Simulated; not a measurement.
# KHg2: further runs on a relaxed guess

This session takes a relaxed cell of KHg2 and sets out to compute bands, density of states and charges, tighten the relaxation, test it by its phonons and get its elastic tensor.

Computed with an electronic-structure code (DFT PBE, scalar-relativistic, plane waves, PAW, unless a step's input says otherwise).

1 further run of the same task is left out (set aside as unsound or not needed).

## (1) Starting point

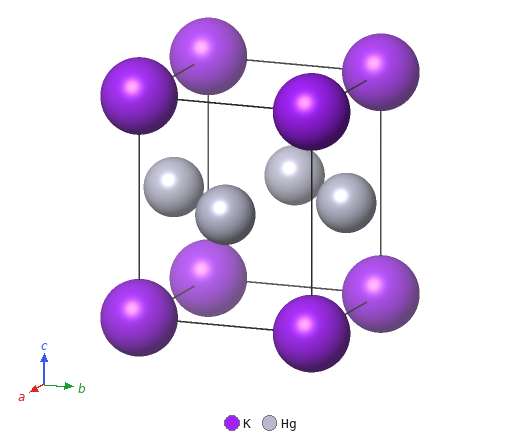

Start, viewed slightly off an axis; potassium purple, mercury light grey. Atoms on the faces are drawn again on the opposite ones.

Structure file:

```xyz
3
Lattice="4.5923 0.0000 0.0000 0.0000 4.5923 0.0000 0.0000 0.0000 5.6287" Properties=species:S:1:pos:R:3 pbc="T T T"
K     0.0000    0.0000    0.0000
Hg    0.0000    2.2961    2.8144
Hg    2.2961    0.0000    2.8144
```

The cell was relaxed beforehand at this level, from a generated guess; it needn't be the stable form of this composition. At a tolerance of 0.05 Å it has space group P4/mmm (No. 123); it has 39.57 Å³/atom, an uncorrected energy of -0.21 eV/atom over the elements.

## (2) Electronic structure at the relaxed geometry

The input, input.yaml:

```yaml
crystal:
  lattice:
    - [4.5922907, 0.0, 0.0]
    - [0.0, 4.5922907, 0.0]
    - [0.0, 0.0, 5.6287116]
  atoms:
    - { symbol: K, position: [0.0, 0.0, 0.0] }
    - { symbol: Hg, position: [0.0, 0.5, 0.5] }
    - { symbol: Hg, position: [0.5, 0.0, 0.5] }
basis:
  ecutwfc: 420
kpoints:
  mp_grid: { grid: [10, 10, 8] }
  band_path:
    path:
      - [[0.0, 0.0, 0.0], [0.0, 0.5, 0.0], [0.5, 0.5, 0.0], [0.0, 0.0, 0.0], [0.0, 0.0, 0.5], [0.0, 0.5, 0.5], [0.5, 0.5, 0.5], [0.0, 0.0, 0.5]]
      - [[0.0, 0.5, 0.0], [0.0, 0.5, 0.5]]
      - [[0.5, 0.5, 0.0], [0.5, 0.5, 0.5]]
    npoints: 14
hamiltonian:
  xc: pbe
scf:
  occupations: { method: gaussian, width: 0.1 }
  n_extra_bands: 7
output:
  forces: true
  stress: true
  eigenvalues: true
  populations: true
  dos: { projected: true, de: 0.02, nscf_kmesh: { grid: [12, 12, 10] } }
  bader: true
  write_density: true
  write_potential: true
  elf: true
  volumetric_format: npy
```

The run is started by

```sh
$ dft run input.yaml --threads 1 --pin off --max-ram 3072MiB --backend cpu --events-out ev --progress --plain --runs-dir out
```

Log:

```text
Warning: RAYON_NUM_THREADS=1 ignored (pool sized by the plan → 1); use --threads N
scf.n_extra_bands = 7 over 25 filled bands (N_el = 49.0): the run solves 32 bands
Engine: dft, aarch64-unknown-linux-gnu
Pseudopotentials: kind: paw
Pseudopotential: K, paw, valence charge 9, recommended cutoff 420 eV (normal), K.paw
Pseudopotential: Hg, paw, valence charge 20, recommended cutoff 420 eV (normal), Hg.paw
Functional definition: PBE
  parameter kappa = 0.804
  parameter beta = 0.06672455060314922
  exchange = pbe_x(kappa = kappa, mu = beta*pi^2/3)
  correlation = pbe_c(beta = beta)
Crystal: 3 atoms, lattice volume = 118.705 Å³
Basis set: ecut = 420 eV, 2331 PW (Γ), exchange–correlation on 64×64×80 points (8 copies of the dense FFT grid, shifted against one another)
Bands: 32, of which v1, the nominal top of the filled ones, is band 25 counted from 1 (24 counted from 0)
Symmetry: 16 space group operations
Space group: P4/mmm (ITA 123), of the structure as read, at distance tolerance 4.9e-5 Å
k-points: 105 of 800
Non-local potential: K, projectors of the file, l = 0: 3, l = 1: 2, l = 2: 2
Non-local potential: Hg, projectors of the file, l = 0: 3, l = 1: 2, l = 2: 2, l = 3: 1
PAW form: soft (Blöchl's): semilocal exchange-correlation on the pseudo side does not see the compensation charge
PAW one-centre angular grid: K, 110 points (default); XC on 64 Gauss nodes
PAW one-centre angular grid: Hg, 590 points (default); XC on 64 Gauss nodes
Initial density: superposition of atomic densities (neutral atoms: chi_scale 0, normalization atom), corrected by the library's trained network
Initial wavefunctions: pseudopotential atomic-orbital guess
Functional: x = pbe(κ = 0.804, μ = 0.2195149727645171), c = pbe(β = 0.06672455060314922)
SCF iter   1: F=—  HF=-29165.300296 eV  |F-HF|=—  |Δ(HF+E_count)|=         —  Δρ=9.70e-4  dr2=2.01e-3  ethr=1.77e-3  ⟨swp⟩=7.5  Hψ=14867  notcnv=0  defer=2
preconditioner: auto → LDOS  [metal: Δε(μ)=0.023 eV  Ē_g=11.572 eV  σ=0.100 eV  W_gap=0.13  n_scr=28 (ndim 8)  ℏωp=19.0 eV  f_vac=0.201  D(μ)=1.50/eV (n_scr^D=6)  β→1.0]
SCF iter   2: F=—  HF=-29165.301921 eV  |F-HF|=—  |Δ(HF+E_count)|=   1.62e-3  Δρ=2.89e-4  dr2=2.45e-4  ethr=4.10e-6  ⟨swp⟩=2.3  Hψ=5851  notcnv=0  defer=4
SCF iter   3: F=—  HF=-29165.302024 eV  |F-HF|=—  |Δ(HF+E_count)|=   1.03e-4  Δρ=1.17e-4  dr2=2.99e-5  ethr=5.01e-7  ⟨swp⟩=2.0  Hψ=4793  notcnv=0  defer=4
SCF iter   4: F=—  HF=-29165.302033 eV  |F-HF|=—  |Δ(HF+E_count)|=   8.64e-6  Δρ=6.05e-5  dr2=5.24e-6  ethr=6.11e-8  ⟨swp⟩=2.0  Hψ=4838  notcnv=0  defer=4
SCF iter   5: F=—  HF=-29165.302032 eV  |F-HF|=—  |Δ(HF+E_count)|=   4.43e-7  Δρ=3.52e-5  dr2=1.31e-6  ethr=1.07e-8  ⟨swp⟩=2.0  Hψ=5463  notcnv=0  defer=4
SCF iter   6: F=-29165.302032 eV  HF=-29165.302032 eV  |F-HF|=1.79e-8  |Δ(HF+E_count)|=   2.97e-7  Δρ=4.78e-6  dr2=4.11e-8  ethr=2.04e-10  ⟨swp⟩=10.8  Hψ=23224  notcnv=0
SCF 1 converged in 6 iterations: F = -29165.302032 eV  dr2 = 4.11e-8
NSCF: frozen V_eff on 129 k-points
NSCF: frozen V_eff on 168 k-points
SCF converged after 6 iterations
Free energy (F): -29165.302032 eV
Harris-Foulkes:  -29165.302032 eV  (|F-HF|=1.79e-8)
Internal energy: -29165.294449 eV  (E = F + TS)
E sigma→0 (E₀):  -29165.298240 eV
Entropy (-TS):   -0.007584 eV (-2.528 meV/atom)
Fermi energy:    6.819376 eV
--- Per-component energies (eV) ---
  E_band       = -1194.725501
  E_kinetic    = 1462.949683
  E_local      = -8304.972873  (includes V_loc(G=0)·N_el)
  E_nonlocal   = 156.881336
  E_hartree    = 3547.840283
  E_xc         = -575.727036
  E_vxc        = -688.780713  (∫ρ·V_xc dr)
  E_paw        = -20672.342117  (= ΣΔE_a)
  E_vpaw       = -916.486504  (= ΣTr[D̂ρ^β])
  E_aug_tail   = 0.001859  (compensation charges beyond the density's cutoff)
  E_ewald      = -4779.925583
  E_smearing   = -0.007584  (= −TS)
  E_closure    = 0.000000  (closes the sum)
  Σ components = -29165.302032   (vs F -29165.302032, Δ=0.00e0)
--- Forces (eV/Å), atoms counted from 1 ---
  atom   1  K     -0.00000000     0.00000000     0.00000000
  atom   2  Hg     0.00000000     0.00000000     0.00000000
  atom   3  Hg     0.00000000    -0.00000000     0.00000000
  max |Σ_I F_I| component: 6.21e-29 eV/Å
--- Stress (GPa, compression-positive) ---
        0.024947       0.000000       0.000000
        0.000000       0.024947       0.000000
        0.000000       0.000000       0.000500
  P = ⅓ Tr σ = 0.0168 GPa (0.168 kbar)
--- Band table (eV; the first three rows and the last of 105) ---
  k-point 0: bands = ["-108.1743", "-108.1737", "-56.6487", "-56.6464", "-56.6102", "-56.6102", "-56.5790", "-56.5790", "-24.7816", "-8.2730", "-8.2730", "-8.2576", "-0.7723", "-0.7123", "-0.5393", "-0.2714", "-0.2714", "0.1248", "0.2027", "0.2027", "0.4764", "0.4922", "0.8826", "6.4640", "7.3354", "8.5024", "8.6669", "8.6669", "11.8278", "12.4800", "12.4916", "12.6368"]
  k-point 1: bands = ["-108.1743", "-108.1737", "-56.6487", "-56.6464", "-56.6102", "-56.6102", "-56.5790", "-56.5790", "-24.7816", "-8.2732", "-8.2732", "-8.2605", "-0.7722", "-0.7075", "-0.5382", "-0.2690", "-0.2690", "0.1291", "0.2029", "0.2029", "0.4922", "0.5208", "0.8826", "6.5006", "6.7455", "8.6351", "8.6351", "9.1562", "11.0417", "12.6419", "12.7177", "12.7177"]
  k-point 2: bands = ["-108.1743", "-108.1737", "-56.6487", "-56.6464", "-56.6102", "-56.6102", "-56.5789", "-56.5789", "-24.7815", "-8.2738", "-8.2738", "-8.2675", "-0.7719", "-0.6967", "-0.5353", "-0.2632", "-0.2632", "0.1397", "0.2035", "0.2035", "0.4923", "0.6358", "0.8826", "5.9604", "6.5995", "8.5605", "8.5605", "10.0807", "10.1933", "12.9549", "12.9549", "13.1320"]
  k-point 104: bands = ["-108.1740", "-108.1740", "-56.6475", "-56.6475", "-56.6170", "-56.5995", "-56.5897", "-56.5723", "-24.7778", "-8.3152", "-8.3152", "-8.2536", "-0.5927", "-0.5927", "-0.4336", "-0.3388", "0.1024", "0.1024", "0.1743", "0.1743", "0.2151", "0.2834", "3.8672", "3.8672", "6.2191", "6.4524", "8.3415", "8.3415", "9.3299", "11.4376", "13.4182", "13.4182"]
--- Löwdin populations: 3 sites ---
  site symbol       q [e]
     0      K      8.8200
     1     Hg     19.8044
     2     Hg     19.8044
  spilling = 0.011658 (of n_electrons = 49.000000)
--- Bader charges: 3 sites ---
  site symbol  charge [e]  shift [e]
     0      K      0.7233     0.0000
     1     Hg     -0.3616     0.0000
     2     Hg     -0.3616     0.0000
  estimated error of the sums over rays = 2.2e-4 e
```

Run time: 48 s. Hardware: 1 thread of Arm Neoverse V2, shared host; peak memory 0.65 GiB.

By site:

| atom | Löwdin electrons | Bader charge (e) | Bader volume (Å³) |
| --- | --- | --- | --- |
| K1 | 8.82 | +0.72 | 28.0 |
| Hg2 | 19.80 | -0.36 | 45.4 |
| Hg3 | 19.80 | -0.36 | 45.4 |

The Löwdin counts miss 0.57 of the 49 electrons, which the atomic orbitals do not span, so they are no charges.

bands.tsv at the labelled points (eV, zero at the Fermi level; the bands nearest the Fermi level):

```
point  band 22  band 23  band 24  band 25  band 26  band 27  band 28  band 29
    Γ    -6.33    -5.94    -0.35     0.52     1.68     1.85     1.85     5.01
    X    -6.80    -4.69    -4.54     1.65     2.58     3.12     3.39     3.95
    M    -6.54    -2.96    -2.96    -1.14    -0.78     2.05     2.05     4.01
    Γ    -6.33    -5.94    -0.35     0.52     1.68     1.85     1.85     5.01
    Z    -6.00    -5.94    -1.62    -0.04     1.64     1.64     2.57     4.18
    R    -6.78    -4.51    -4.38     0.34     0.57     3.68     4.92     4.95
    A    -6.54    -2.95    -2.95    -0.60    -0.37     1.52     1.52     2.51
    Z    -6.00    -5.94    -1.62    -0.04     1.64     1.64     2.57     4.18
    X    -6.80    -4.69    -4.54     1.65     2.58     3.12     3.39     3.95
    R    -6.78    -4.51    -4.38     0.34     0.57     3.68     4.92     4.95
    M    -6.54    -2.96    -2.96    -1.14    -0.78     2.05     2.05     4.01
    A    -6.54    -2.95    -2.95    -0.60    -0.37     1.52     1.52     2.51
```

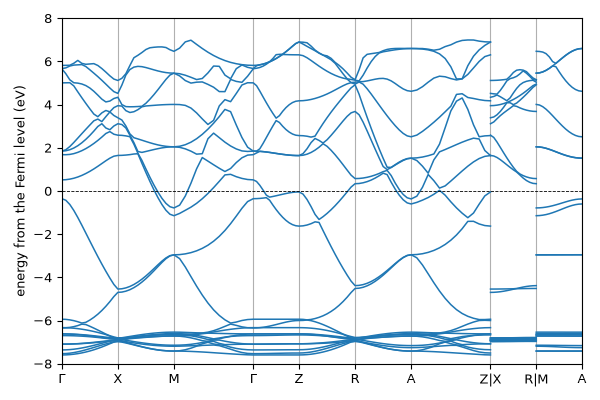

Bands along the path. Deeper bands lie below the window drawn.

States per cell in windows of 1 eV, from dos.tsv and pdos.tsv (zero at the Fermi level):

```
from  to  total  K 4s  Hg 6s  Hg 5d
  -7  -6  12.69  0.05   0.23  12.40
  -6  -5   0.98  0.11   0.73   0.13
  -5  -4   0.80  0.07   0.67   0.04
  -4  -3   1.00  0.03   0.86   0.07
  -3  -2   0.70  0.00   0.62   0.03
  -2  -1   0.40  0.10   0.25   0.01
  -1   0   0.95  0.43   0.14   0.01
   0   1   1.60  0.43   0.07   0.01
   1   2   2.25  0.15   0.04   0.01
   2   3   2.01  0.12   0.06   0.00
   3   4   1.99  0.10   0.05   0.00
   4   5   1.97  0.08   0.03   0.00
```

The solved bands begin to run out at 5.1 eV, so nothing above is shown.

Below -7 eV lie 31 or so more states.

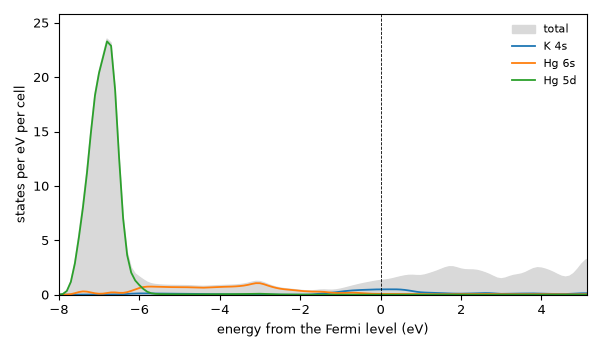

Total and projected density of states, smoothed over about 0.40 eV.

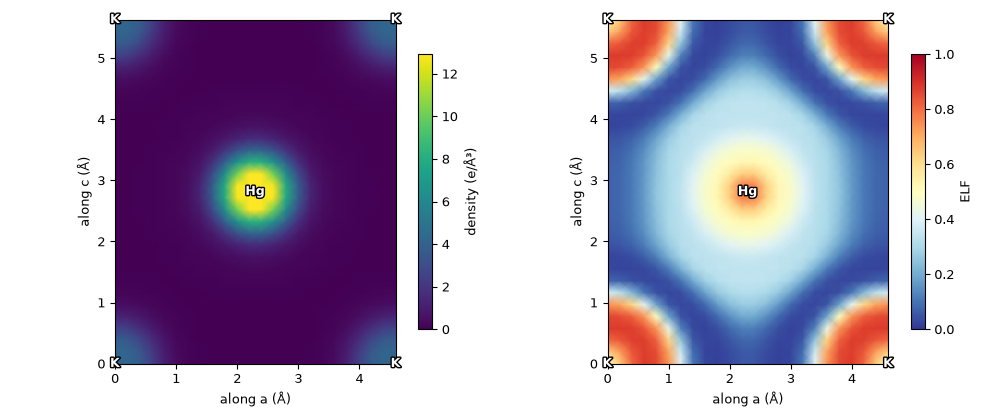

Density (left) and ELF (right) in a lattice plane of the grid's cell (edges 4.59 and 5.63 Å, at 0.000 of the third edge), which holds K and Hg. Only atoms in the plane are labelled; the density scale stops at 12.92 e/Å³. Both are smooth fields of the valence electrons: close to the nuclei they are not physical.

(Continued in part 2 of 3.)
